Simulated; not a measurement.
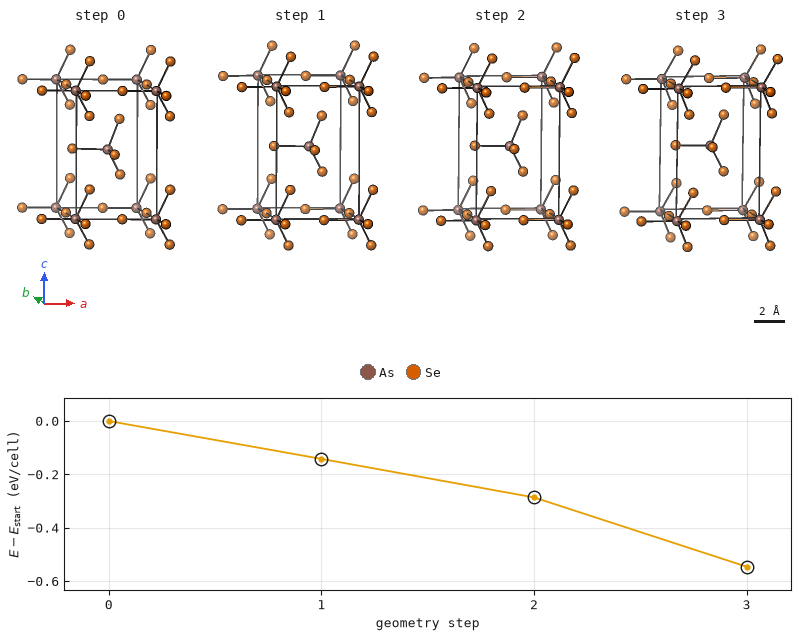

Frames of a relaxation of crystalline AsSe$_{4}$ (a generated structure, set up in P1) (coarse preliminary run), marked on the history of the run. The picture is a ball-and-stick view of the cell of the calculation, seen slightly off an axis.

Theory: DFT PBE, scalar-relativistic, plane waves, PAW.

The input:
```yaml
crystal:
  lattice:
    - [3.1611455953, -3.1722096986, 3.2277202509]
    - [3.2801774895, 3.2417648958, -3.277196948]
    - [0.0200785, 6.2105653007, 6.3015079053]
  atoms:
    - { symbol: As, position: [0.5105668205, 0.5038022802, 0.4983895511] }
    - { symbol: As, position: [-0.0105617511, 0.9967291195, 1.0000670586] }
    - { symbol: Se, position: [0.2180328879, 0.2157526881, 0.211641579] }
    - { symbol: Se, position: [0.7090140372, 0.724107857, 0.7176767382] }
    - { symbol: Se, position: [0.7160247475, 0.7098817354, 0.2864190423] }
    - { symbol: Se, position: [0.2138165072, 0.217398225, 0.7839338178] }
    - { symbol: Se, position: [1.0092738442, 0.5679119058, 1.0000850042] }
    - { symbol: Se, position: [0.4896823532, 0.059250104, 0.4974931872] }
    - { symbol: Se, position: [0.5718570763, 1.0017583624, 0.9995255745] }
    - { symbol: Se, position: [0.0722934772, 0.5034077227, 0.5047684471] }
basis:
  ecutwfc: 420
kpoints:
  mp_grid: { grid: [4, 4, 4] }
hamiltonian:
  xc: pbe
scf:
  occupations: { method: gaussian, width: 0.2 }
  lower_state_search: "off"
output:
  forces: true
  stress: true
  eigenvalues: true
relax:
  adjacent_minimum: "off"
  f_tol: 0.025
  max_steps: 60
  cell: { stress_tol: 0.25 }
```

Launched with:
```bash
dft run input.yaml --threads 1 --pin off --max-ram 2560MiB --backend cpu --events-out ev --progress --plain --runs-dir out
```

Q: Describe the path.

A: The run was cut off at its time limit before the relaxation converged, so the last structure is only a point on the way. The atom that moves furthest relative to the cell is Se8 (0.44 Å along [−3 −1 2]). Largest moves by element: Se 0.44 Å, As 0.18 Å. The drawn cell changes as follows: a 5.520 → 5.652 Å (+2.4 %), b 5.658 → 5.589 Å (−1.2 %), c 8.848 → 9.152 Å (+3.4 %), α 90.5° → 92.7°, β 89.2° → 87.7°, γ 109.6° → 105.6°; the volume changes by +6.9 %. Near-neighbour distances that change, for instance: Se8–Se10 3.352 → 3.976 Å, Se3–Se5 3.311 → 3.852 Å, Se3–Se8 3.236 → 3.757 Å, As2–Se5 3.106 → 3.562 Å. Among the angles between lasting bonds that change: Se5–As1–Se8 111.5° → 121.4°, Se6–As2–Se7 109.6° → 116.7°, Se7–As2–Se9 112.7° → 106.4°. The space group stays P1 (No. 1). Over 3 geometry steps the energy falls by 0.545 eV per cell of the calculation. Largest force component: 0.91 eV/Å at the start, 0.45 eV/Å at the end. Pressure: 1.82 GPa at the start and −0.32 GPa at the end. Cost: 9.2 min on 1 thread of Intel(R) Xeon(R) Processor @ 2.50GHz (Skylake/Cascade Lake), with other jobs on the host, peak memory 0.9 GiB. From step 0 to 1: Se8 moves most (0.17 Å), volume +7.1 %, energy −0.142 eV per cell of the calculation. From step 1 to 2: Se8 moves most (0.11 Å), volume −1.0 %, energy −0.144 eV per cell of the calculation. From step 2 to 3: Se8 moves most (0.18 Å), volume +0.8 %, energy −0.259 eV per cell of the calculation.

| step | E − E(0), meV/atom | largest force component, eV/Å | pressure, GPa | volume, Å³/atom |
| --- | --- | --- | --- | --- |
| 0 | 0.00 | 0.9070 | 1.82 | 26.024 |
| 1 | -14.18 | 0.3459 | -0.75 | 27.882 |
| 2 | -28.60 | 0.4024 | -0.47 | 27.602 |
| 3 | -54.55 | 0.4522 | -0.32 | 27.811 |

Limits of the set-up: layers or molecules are held without a dispersion correction, so their spacing is unreliable.
